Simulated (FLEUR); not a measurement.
## 1 ML V on W(001), 1 substrate layers: from one collinear state to anisotropy, exchange couplings and Dzyaloshinskii–Moriya interaction

One state of 1 ML V on W(001), 1 substrate layers is converged without symmetry. Force theorems then give its anisotropy, exchange couplings and Dzyaloshinskii–Moriya interaction.

Calculated with FLEUR MaX-R8.1; LDA (VWN); all-electron FLAPW film, Dirac cores, scalar-relativistic bands.

## Step 1: Set-up

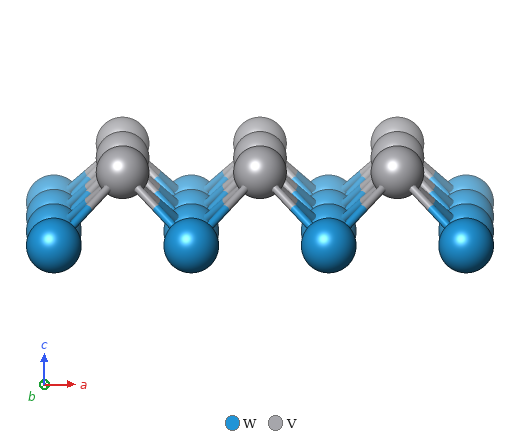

The cell as given, nearly edge on (tungsten blue, vanadium grey). 3×3×1 cells are drawn. Some periodic images of atoms are drawn too.

The cell holds 2 atoms: 1 W and 1 V. Cell: a = 3.165 Å, b = 3.165 Å, c = 15.529 Å, α = 90.0°, β = 90.0°, γ = 90.0°. Pseudomorphic film on a typed substrate lattice, hard-sphere layer spacings, unrelaxed. Vacuum lies along c.

Structure file:

```xyz
2
Lattice="3.1647 0.0000 0.0000 0.0000 3.1647 0.0000 0.0000 0.0000 15.5292" Properties=species:S:1:pos:R:3
W     0.0000    0.0000    7.0000
V     1.5823    1.5823    8.5292
```

## Step 2: Self-consistent state

The force theorems are single passes in this state's potential, so it has to be converged first.

No symmetry is used, so that later steps may turn the spins freely; k and −k are joined. FLEUR takes the sheet as a true film: the images along c are dropped, heights are typed in bohr, and the vacuum on both sides is semi-infinite. inpgen writes inp.xml from crystal.txt; cutoffs, mixing, functional, smearing and local orbitals are then set in the file. The k list scf (kpts.xml, not shown) is a Γ-centred 10×10×1 mesh; where the ranks do not divide the number of points, some are split in two of half the weight.

File inp.xml:

```
<?xml version="1.0" encoding="UTF-8" standalone="no"?>
<fleurInput fleurInputVersion="0.39">
   <comment>
      VW
   </comment>
   <calculationSetup>
      <cutoffs Kmax="3.6" Gmax="10.8" GmaxXC="10.8" numbands="0"/>
      <scfLoop itmax="120" minDistance="0.00002" maxIterBroyd="15" imix="Anderson" alpha="0.03" precondParam="0.0" spinf="2.0" sdNocoIR="T"/>
      <coreElectrons ctail="F" frcor="F" kcrel="0" coretail_lmax="0"/>
      <xcFunctional name="vwn" relativisticCorrections="F"/>
      <magnetism jspins="2" l_noco="F" l_ss="F">
         <qss>0.0 0.0 0.0</qss>
         <mtNocoParams l_mperp="F" l_mtNocoPot="F" l_relaxSQA="F" mag_mixing_scheme="0" mix_RelaxWeightOffD="1.0" l_constrained="F" mix_constr="1.0"/>
         <sourceFreeMag l_sourceFree="F" l_scaleMag="F" mag_scale="1.0"/>
      </magnetism>
      <soc l_soc="F" theta="0.0" phi="0.0" spav="F"/>
      <expertModes spex="0" secvar="F"/>
      <geometryOptimization l_f="F" forcealpha="1.0" forcemix="BFGS" epsdisp="0.00001" epsforce="0.00001"/>
      <ldaU l_linMix="F" mixParam="0.05" spinf="1.0"/>
   </calculationSetup>
   <cell>
      <bzIntegration valenceElectrons="27.0" mode="hist" fermiSmearingEnergy="0.00110248">
         <kPointListSelection listName="scf"/>
         <xi:include xmlns:xi="http://www.w3.org/2001/XInclude" href="kpts.xml"> </xi:include>
      </bzIntegration>
      <xi:include xmlns:xi="http://www.w3.org/2001/XInclude" href="sym.xml"> </xi:include>
      <filmLattice scale="1.0" dVac="8.55" dTilda="11.05">
         <bravaisMatrixFilm>
            <row-1>    5.9803973692603734     0.0000000000000000</row-1>
            <row-2>    0.0000000000000000     5.9803973692603734</row-2>
         </bravaisMatrixFilm>
         <vacuumEnergyParameters vacuum="1" spinUp="-.25" spinDown="-.25"/>
         <vacuumEnergyParameters vacuum="2" spinUp="-.25" spinDown="-.25"/>
      </filmLattice>
   </cell>
   <atomSpecies>
      <species name="Tungsten (1.001" element="W" atomicNumber="74">
         <mtSphere radius="2.43" gridPoints="803" logIncrement="0.017"/>
         <atomicCutoffs lmax="10" lnonsphr="8"/>
         <electronConfig flipSpins="F">
            <coreConfig>(1s1/2) (2s1/2) (2p1/2) (2p3/2) (3s1/2) (3p1/2) (3p3/2) (4s1/2) (3d3/2) (3d5/2) (4p1/2) (4p3/2) (4d3/2) (4d5/2) (4f5/2) (4f7/2)</coreConfig>
            <valenceConfig>(5s1/2) (5p1/2) (5p3/2) (6s1/2) (5d3/2) (5d5/2)</valenceConfig>
            <stateOccupation state="(5d3/2)" spinUp="0.8" spinDown="0.8"/>
            <stateOccupation state="(5d5/2)" spinUp="1.7005" spinDown="0.6995"/>
         </electronConfig>
         <energyParameters s="6" p="6" d="5" f="5"/>
         <lo type="SCLO" l="0" n="5" eDeriv="0"/>
         <lo type="SCLO" l="1" n="5" eDeriv="0"/>
      </species>
      <species name="Vanadium (1.500" element="V" atomicNumber="23">
         <mtSphere radius="2.43" gridPoints="803" logIncrement="0.015"/>
         <atomicCutoffs lmax="10" lnonsphr="8"/>
         <electronConfig flipSpins="F">
            <coreConfig>(1s1/2) (2s1/2) (2p1/2) (2p3/2)</coreConfig>
            <valenceConfig>(3s1/2) (3p1/2) (3p3/2) (4s1/2) (3d3/2) (3d5/2)</valenceConfig>
            <stateOccupation state="(3d3/2)" spinUp="0.6" spinDown="0.6"/>
            <stateOccupation state="(3d5/2)" spinUp="1.65" spinDown="0.15"/>
         </electronConfig>
         <energyParameters s="4" p="4" d="3" f="4"/>
         <lo type="SCLO" l="0" n="3" eDeriv="0"/>
         <lo type="SCLO" l="1" n="3" eDeriv="0"/>
      </species>
   </atomSpecies>
   <atomGroups>
      <atomGroup species="Tungsten (1.001">
         <filmPos label="                   1">.0000000000 .0000000000 -1.4448739403</filmPos>
         <force calculate="T" relaxXYZ="TTT"/>
         <nocoParams  alpha="0.0" beta="0.0"/>
      </atomGroup>
      <atomGroup species="Vanadium (1.500">
         <filmPos label="                   2">1.000/2.000 1.000/2.000 1.4448739403</filmPos>
         <force calculate="T" relaxXYZ="TTT"/>
         <nocoParams  alpha="0.0" beta="0.0"/>
      </atomGroup>
   </atomGroups>
   <output dos="F" band="F" slice="F">
      <bandDOS minEnergy="-.5*Htr" maxEnergy="0.5*Htr" sigma="0.015" storeEVData="T"/>
      <plotting iplot="0" polar="F">
         <plot TwoD="T" vec1="  1.0  0.0  0.0" vec2="  0.0  1.0  0.0" vec3="  0.0  0.0  1.0" zero="  0.0  0.0 -0.5" file="plot"/>
      </plotting>
      <moessbauerParams electricFieldGradient="F" isomerShift="F" coreHyperfine="F" valenceHyperfine="F"/>
   </output>
</fleurInput>
```

File crystal.txt:

```
VW
&input film=T cartesian=F /
3.16469000000  0.00000000000  0.00000000000
0.00000000000  3.16469000000  0.00000000000
0.00000000000  0.00000000000  1.00000000000
1.8897261246
1.0 1.0 1.0

2
74 0.00000000000  0.00000000000  -1.44487394029 : 1.001
23 0.50000000000  0.50000000000  1.44487394029 : 1.500

&kpt div1=10 div2=10 div3=1 gamma=T /
```

Run with:

```sh
OMP_NUM_THREADS=1 inpgen -f crystal.txt -nosym -noco > inpgen.log  # inp.xml is then edited as shown
OMP_NUM_THREADS=1 mpirun -n 8 fleur_MPI > fleur.log
```

What it wrote:

```text
Welcome to FLEUR        (www.flapw.de)
      MaX-Release 8.1          (www.max-centre.eu)

 ========== k-point set info ==========
 Selected k-point list: scf
 k-point list type: mesh
 0 x 0 x 0
 Number of k points: 56

 ------------Calculation Setup---------------------------
 Number of MPI-tasks      :            8
 Number of PE/node        :            8
 Number of OMP-threads    :            1
 k-points in parallel     :            8
 pe's per k-point         :            1
 No of k-point loops      :            7
 Eigenvalue solver        :       lapack
 Number of basis functions:          333
 Approximate size of matrices (H+S) per k-point:         0.003 GB
 --------------------------------------------------------
 Iteration:     1   Distance:      13.85651274 me/bohr^3
 Iteration:     2   Distance:      12.72994224 me/bohr^3
 Iteration:     3   Distance:      11.58341340 me/bohr^3
 Iteration:     4   Distance:       6.32913638 me/bohr^3
 Iteration:     5   Distance:       5.86200333 me/bohr^3
 Iteration:     6   Distance:       4.30913006 me/bohr^3
 Iteration:     7   Distance:       3.76077739 me/bohr^3
 Iteration:     8   Distance:       4.47278085 me/bohr^3
 Iteration:     9   Distance:       2.14598495 me/bohr^3
 Iteration:    10   Distance:       1.94870745 me/bohr^3
[... 36 iterations left out ...]
 Iteration:    47   Distance:       0.00070969 me/bohr^3
 Iteration:    48   Distance:       0.00048658 me/bohr^3
 Iteration:    49   Distance:       0.00058612 me/bohr^3
 Iteration:    50   Distance:       0.00035898 me/bohr^3
 Iteration:    51   Distance:       0.00016669 me/bohr^3
 Iteration:    52   Distance:       0.00010718 me/bohr^3
 Iteration:    53   Distance:       0.00009690 me/bohr^3
 Iteration:    54   Distance:       0.00009478 me/bohr^3
 Iteration:    55   Distance:       0.00002248 me/bohr^3
 Iteration:    56   Distance:       0.00001931 me/bohr^3

 ********************************************************************
 Run finished successfully
 Stop message:
   all done
 ********************************************************************

--- out.xml (last complete iteration) ---
<iteration numberForCurrentRun="   56" overallNumber="   56">
         [... left out ...]
         <bandgap value="0.0000000000" units="eV"/>
         <sumValenceSingleParticleEnergies value="-31.1243209797" units="Htr"/>
         <FermiEnergy value="-0.1365056166" units="Htr"/>
         <valenceDensity>
            <mtCharges spin="1">
               <mtCharge atomType="1" total="5.4751115" s="1.1796674" p="3.0232629" d="1.2621814" f="0.0081304"/>
               <mtCharge atomType="2" total="6.3922230" s="1.1674868" p="3.0889440" d="2.1266426" f="0.0073320"/>
            </mtCharges>
            <mtCharges spin="2">
               <mtCharge atomType="1" total="6.0628130" s="1.1966342" p="3.0259213" d="1.8330410" f="0.0061645"/>
               <mtCharge atomType="2" total="5.1500996" s="1.1524478" p="3.0844712" d="0.9015764" f="0.0091205"/>
            </mtCharges>
            <spinDependentCharge spin="1" total="13.8131495" interstitial="1.7876080" mtSpheres="11.8673345" vacuum1="0.0853610" vacuum2="0.0728460"/>
            <spinDependentCharge spin="2" total="13.1868507" interstitial="1.8188400" mtSpheres="11.2129126" vacuum1="0.0393024" vacuum2="0.1157957"/>
            <totalCharge value="27.0000001993"/>
         </valenceDensity>
         [... left out ...]
         <allElectronCharges>
            <spinDependentCharge spin="1" total="48.8131495" interstitial="1.7916712" mtSpheres="46.8632713" vacuum1="0.0853610" vacuum2="0.0728460"/>
            <spinDependentCharge spin="2" total="48.1868507" interstitial="1.8230192" mtSpheres="46.2087334" vacuum1="0.0393024" vacuum2="0.1157957"/>
            <totalCharge value="97.0000002106"/>
         </allElectronCharges>
         <magneticMomentsInMTSpheres units="muBohr">
            <globalMagMoment atomType="1" vec="0.00000   0.00000  -0.58759"/>
            <localMagMoment atomType="1" vec="0.00000   0.00000  -0.58759"/>
            <globalMagMoment atomType="2" vec="0.00000   0.00000   1.24212"/>
            <localMagMoment atomType="2" vec="0.00000   0.00000   1.24212"/>
         </magneticMomentsInMTSpheres>
         <moessbauerParams unitsHFF="kG" unitsIS="e/bohr^3" unitsEFG="Htr/bohr^2">
         </moessbauerParams>
         <totalEnergy value="   -17103.9981415957" units="Htr">
            <sumOfEigenvalues value="   -10492.5440565199">
               <coreElectrons value="-10461.4197355402"/>
               <valenceElectrons value="-31.1243209797"/>
            </sumOfEigenvalues>
            <densityCoulombPotentialIntegral value="-29172.8991607914"/>
            <densityEffectivePotentialIntegral value="-29649.4537325731"/>
            <chargeDenXCDenIntegral value="-359.1606060848"/>
            <FockExchangeEnergyValence value="0.0000000000"/>
            <FockExchangeEnergyCore value="0.0000000000"/>
            <atomTypeDependentContributions atomType="1">
               <electronNucleiInteractionDifferentMTs value="20156.2558909972"/>
               <MadelungTerm value="-29.2484304118"/>
            </atomTypeDependentContributions>
            <atomTypeDependentContributions atomType="2">
               <electronNucleiInteractionDifferentMTs value="1124.7664046357"/>
               <MadelungTerm value="-5.0269051236"/>
            </atomTypeDependentContributions>
            <tkbTimesEntropy value="0.0003935494"/>
            <freeEnergy value="-17103.9985351452"/>
            <extrapolationTo0K value="-17103.9983383705"/>
         </totalEnergy>
         <densityConvergence units="me/bohr^3">
            <chargeDensity spin="1" distance="0.0000108710"/>
            <chargeDensity spin="2" distance="0.0000156819"/>
            <overallChargeDensity distance="0.0000193144"/>
            <spinDensity distance="0.0000188457"/>
         </densityConvergence>
      </iteration>
```

Run time: 2 min. Hardware: 8 MPI ranks of Intel Xeon 6975P-C (Granite Rapids), shared host; peak memory 1.5 GiB.

Spin moment in the muffin-tin sphere by atom:

```csv
atom,spin moment in the muffin-tin sphere (μB)
W1,-0.59
V2,1.24
```

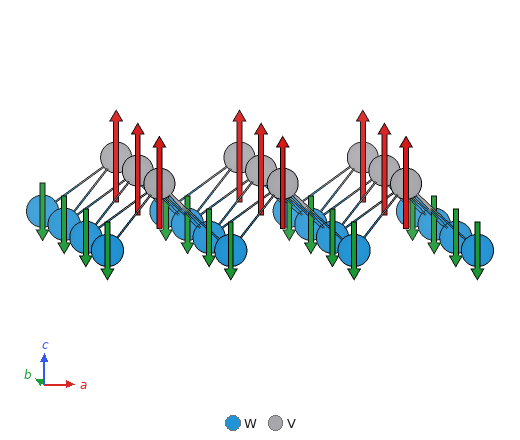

Spin moment in the muffin-tin sphere as arrows, the longest 1.24 μB. Up and down stand for the sign. Arrows give size and sign along the axis of quantisation, drawn up and down the page. The two directions have two colours. 3×3×1 cells are drawn. Some periodic images of atoms are drawn too.

Read from the output:

| Quantity | Value |
| --- | --- |
| free energy | -465423.5105 eV |
| program's band gap on this mesh (in a metal only a level spacing) | 0 eV |
| magnetization | 0.6263 μB |
| final state | ferrimagnetic |

The typed pattern was not kept: a seeded moment turned or collapsed.

After 56 cycles the largest moment stands at 1.24 μB.

## Step 3: Anisotropy by the force theorem

Anisotropy is a small difference, so it is taken from sums over occupied states at a frozen potential, where most errors cancel.

One pass with spin–orbit coupling for each direction, from the saved density. The k list mae (kpts.xml, not shown) is a Γ-centred 20×20×1 mesh.

Changes to inp.xml since step 2:

```diff
@@ -6,4 +6,4 @@
    <calculationSetup>
-      <cutoffs Kmax="3.6" Gmax="10.8" GmaxXC="10.8" numbands="0"/>
-      <scfLoop itmax="120" minDistance="0.00002" maxIterBroyd="15" imix="Anderson" alpha="0.03" precondParam="0.0" spinf="2.0" sdNocoIR="T"/>
+      <cutoffs Kmax="3.6" Gmax="10.8" GmaxXC="10.8" numbands="75"/>
+      <scfLoop itmax="1" minDistance="0.00002" maxIterBroyd="15" imix="Anderson" alpha="0.03" precondParam="0.0" spinf="2.0" sdNocoIR="T"/>
       <coreElectrons ctail="F" frcor="F" kcrel="0" coretail_lmax="0"/>
@@ -15,3 +15,3 @@
       </magnetism>
-      <soc l_soc="F" theta="0.0" phi="0.0" spav="F"/>
+      <soc l_soc="T" theta="0.0" phi="0.0" spav="F"/>
       <expertModes spex="0" secvar="F"/>
@@ -22,3 +22,3 @@
       <bzIntegration valenceElectrons="27.0" mode="hist" fermiSmearingEnergy="0.00110248">
-         <kPointListSelection listName="scf"/>
+         <kPointListSelection listName="mae"/>
          <xi:include xmlns:xi="http://www.w3.org/2001/XInclude" href="kpts.xml"> </xi:include>
@@ -82,2 +82,5 @@
    </output>
+   <forceTheorem>
+      <MAE theta="0.0 1.5707963 1.5707963 0.5235988 1.0471976" phi="0.0 0.0 1.5707963 0.0 0.0"/>
+   </forceTheorem>
 </fleurInput>
```

Run with:

```sh
OMP_NUM_THREADS=1 mpirun -n 8 fleur_MPI -warn_only > fleur.log
```

What it wrote:

```text
[banner, memory and clock lines left out]
Welcome to FLEUR        (www.flapw.de)
      MaX-Release 8.1          (www.max-centre.eu)

 ========== k-point set info ==========
 Selected k-point list: mae
 k-point list type: mesh
 0 x 0 x 0
 Number of k points: 400

 [... set-up left out ...]
 ********************************************************************
 Run finished successfully
 Stop message:
   Forcetheorem MAE
 ********************************************************************

--- out.xml (force theorem) ---
<Forcetheorem_MAE Angles="5" units="Htr">
            <Angle theta="0.0000000" phi="0.0000000" ev-sum="-31.153870133"/>
            <Angle theta="1.5707963" phi="0.0000000" ev-sum="-31.153789629"/>
            <Angle theta="1.5707963" phi="1.5707963" ev-sum="-31.153789629"/>
            <Angle theta="0.5235988" phi="0.0000000" ev-sum="-31.153854545"/>
            <Angle theta="1.0471976" phi="0.0000000" ev-sum="-31.153816849"/>
         </Forcetheorem_MAE>
```

Wall time 48 s (8 MPI ranks); peak memory 1.5 GiB; 6.4 min of CPU time.

Anisotropy energies, by row:

```csv
axis,x,y,z,band energy less the first axis' (meV a cell)
z,0,0,1,0
x,1,0,0,2.191
y,0,1,0,2.191
30 degrees from z toward x,0.5,0,0.866,0.4242
60 degrees from z toward x,0.866,0,0.5,1.45
```

Shape anisotropy is not in these numbers.

## Step 4: Cone spirals, atoms 1 and 1, phase 0°

A narrow cone is a small rotation, for which the force theorem holds; spirals of any q fit in this cell.

The named atoms tilt by 20° and precess with wavevector q; single atoms give J_aa(q), pairs at phases 0° and 90° the two parts of J_ab(q). The points are the irreducible ones of a 6×6×1 mesh. The k list spirals (kpts.xml, not shown) is a Γ-centred 24×24×1 mesh.

Changes to inp.xml since step 3:

```diff
@@ -6,3 +6,3 @@
    <calculationSetup>
-      <cutoffs Kmax="3.6" Gmax="10.8" GmaxXC="10.8" numbands="75"/>
+      <cutoffs Kmax="3.6" Gmax="10.8" GmaxXC="10.8" numbands="0"/>
       <scfLoop itmax="1" minDistance="0.00002" maxIterBroyd="15" imix="Anderson" alpha="0.03" precondParam="0.0" spinf="2.0" sdNocoIR="T"/>
@@ -10,3 +10,3 @@
       <xcFunctional name="vwn" relativisticCorrections="F"/>
-      <magnetism jspins="2" l_noco="F" l_ss="F">
+      <magnetism jspins="2" l_noco="T" l_ss="T">
          <qss>0.0 0.0 0.0</qss>
@@ -15,3 +15,3 @@
       </magnetism>
-      <soc l_soc="T" theta="0.0" phi="0.0" spav="F"/>
+      <soc l_soc="F" theta="0.0" phi="0.0" spav="F"/>
       <expertModes spex="0" secvar="F"/>
@@ -22,3 +22,3 @@
       <bzIntegration valenceElectrons="27.0" mode="hist" fermiSmearingEnergy="0.00110248">
-         <kPointListSelection listName="mae"/>
+         <kPointListSelection listName="spirals"/>
          <xi:include xmlns:xi="http://www.w3.org/2001/XInclude" href="kpts.xml"> </xi:include>
@@ -67,3 +67,3 @@
          <force calculate="T" relaxXYZ="TTT"/>
-         <nocoParams  alpha="0.0" beta="0.0"/>
+         <nocoParams  alpha="0.0" beta="0.3490659"/>
       </atomGroup>
@@ -83,3 +83,14 @@
    <forceTheorem>
-      <MAE theta="0.0 1.5707963 1.5707963 0.5235988 1.0471976" phi="0.0 0.0 1.5707963 0.0 0.0"/>
+      <spinSpiralDispersion>
+         <q>0.00000000 0.00000000 0.00000000</q>
+         <q>0.00000000 0.16666667 0.00000000</q>
+         <q>0.00000000 0.33333333 0.00000000</q>
+         <q>0.00000000 0.50000000 0.00000000</q>
+         <q>0.16666667 0.16666667 0.00000000</q>
+         <q>0.16666667 0.33333333 0.00000000</q>
+         <q>0.16666667 0.50000000 0.00000000</q>
+         <q>0.33333333 0.33333333 0.00000000</q>
+         <q>0.33333333 0.50000000 0.00000000</q>
+         <q>0.50000000 0.50000000 0.00000000</q>
+      </spinSpiralDispersion>
    </forceTheorem>
```

What it wrote:

```text
[banner, memory and clock lines left out]
Welcome to FLEUR        (www.flapw.de)
      MaX-Release 8.1          (www.max-centre.eu)
 qss = 0 ; not a spin-spiral!

 ========== k-point set info ==========
 Selected k-point list: spirals
 k-point list type: mesh
 0 x 0 x 0
 Number of k points: 576

 [... set-up left out ...]
 ********************************************************************
 Run finished successfully
 Stop message:
   Forcetheorem:SpinSpiralDispersion
 ********************************************************************

--- out.xml (force theorem) ---
<Forcetheorem_SSDISP qvectors="10" units="Htr">
            <Entry q="1" ev-sum="-31.1234403"/>
            <Entry q="2" ev-sum="-31.1234202"/>
            <Entry q="3" ev-sum="-31.1233953"/>
            <Entry q="4" ev-sum="-31.1233909"/>
            <Entry q="5" ev-sum="-31.1234055"/>
            <Entry q="6" ev-sum="-31.1233950"/>
            <Entry q="7" ev-sum="-31.1233889"/>
            <Entry q="8" ev-sum="-31.1233888"/>
            <Entry q="9" ev-sum="-31.1233880"/>
            <Entry q="10" ev-sum="-31.1233860"/>
         </Forcetheorem_SSDISP>
```

It took 3.6 min on 8 MPI ranks; peak memory 1.8 GiB.

Spiral energies, by row:

```csv
q1,q2,q3,band energy less that at q = 0 (meV a cell)
0,0,0,0
0,0.1667,0,0.5469
0,0.3333,0,1.225
0,0.5,0,1.344
0.1667,0.1667,0,0.947
0.1667,0.3333,0,1.233
0.1667,0.5,0,1.399
0.3333,0.3333,0,1.401
0.3333,0.5,0,1.423
0.5,0.5,0,1.478
```

(Continued in part 2 of 3.)

[Logs and program files are shortened in this print: banners, set-up blocks, solver, clock and traceback lines can be left out without a mark of their own.]

[Logs are printed without paths, hosts, clocks, repeated set-up lines and the standing remarks that a program may print on its own settings, such as how far it seeks lower states.]

[Hosts, paths, dates, database ids (printed as entryN), source tags and the programs' standing remarks are cut or masked in the printed files.]

[Where a cell is said to come from a database of computed structures, the database is the Materials Project.]
